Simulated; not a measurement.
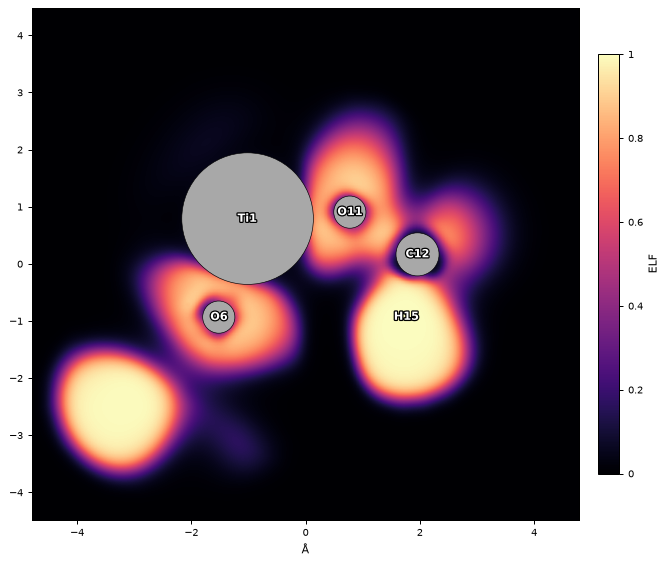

The picture shows: C2H8O4Ti. ELF on the plane of atoms Ti1, O11 and C12. Grey discs cover the atomic cores.

Geometry: PBE-D4/def2-SVP.

Theory: RKS PBE0-D4/def2-TZVP.

```tsv
atom	x (Å)	y (Å)	z (Å)
Ti	0.8233	-0.4158	0.1823
O	1.1749	-0.1455	1.9451
H	2.0704	0.0095	2.2946
O	2.3037	-1.0242	-0.6748
H	2.4446	-1.9445	-0.9578
O	0.3590	1.1752	-0.5139
C	0.0348	2.4735	-0.1099
H	0.1836	2.6090	0.9870
H	-1.0285	2.7090	-0.3441
H	0.6677	3.2207	-0.6413
O	-0.5424	-1.5695	0.0341
C	-1.8428	-1.7342	-0.4478
H	-2.5564	-1.9089	0.3898
H	-1.9020	-2.6147	-1.1277
H	-2.1899	-0.8396	-1.0157
```

Interpret the plot.

- The plane passes through Ti, O, C and H nuclei.
- C–O (1.40 Å): the ELF peaks at about 0.90 between the atoms: a polar covalent bond.
- Ti–O (1.79 Å): the ELF peaks at about 0.80 in the valence shell of O, 0.5 Å from its nucleus, and drops to about 0.20 between the two atoms.
- C–H (1.12 Å): the ELF climbs to about 1 towards the hydrogen, as it does in any bond to H (a covalent bond by its length).

The PBE0-D4/def2-TZVP single point behind this (15 atoms in its input) took 1.8 s of wall time on one NVIDIA H100 GPU, with 2 threads of AMD EPYC 7R13. The host and GPU were shared, so the time is rough. The program was a development build.
